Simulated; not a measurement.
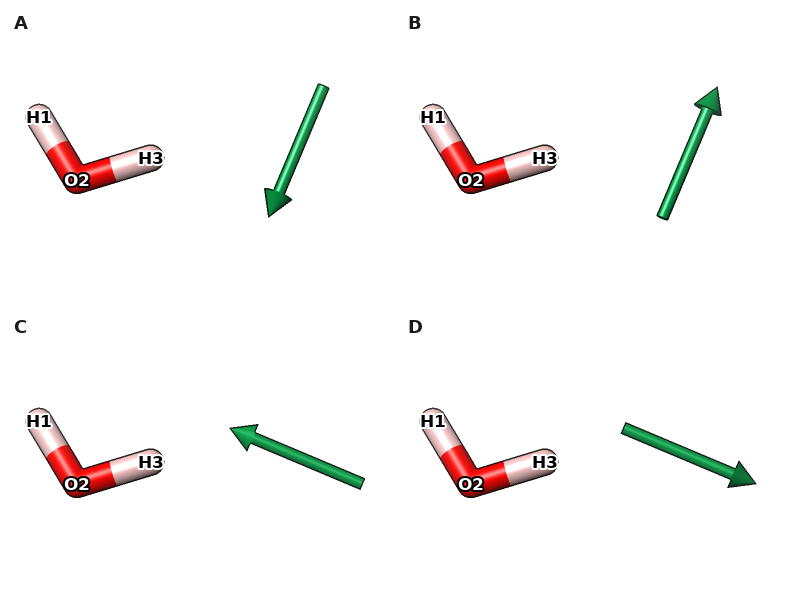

The same molecule four times, each with an arrow. Computed geometry: PBE0-D4/def2-TZVP optimisation. Level of theory: RKS PBE0-D4/def2-TZVP.

Question: Which arrow points along the dipole moment, from the negative to the positive end?

Answer: B. The dipole moment is 2.07 D; it points from the side of O2 to the side of H1, H3 (the outermost atoms at the two ends).

The PBE0-D4/def2-TZVP vibrational analysis behind this (3 atoms in its input) needed 1.1 s of wall time on 4 threads of Intel Xeon Platinum 8375C. The host was shared, so the time is rough. The program was a development build.
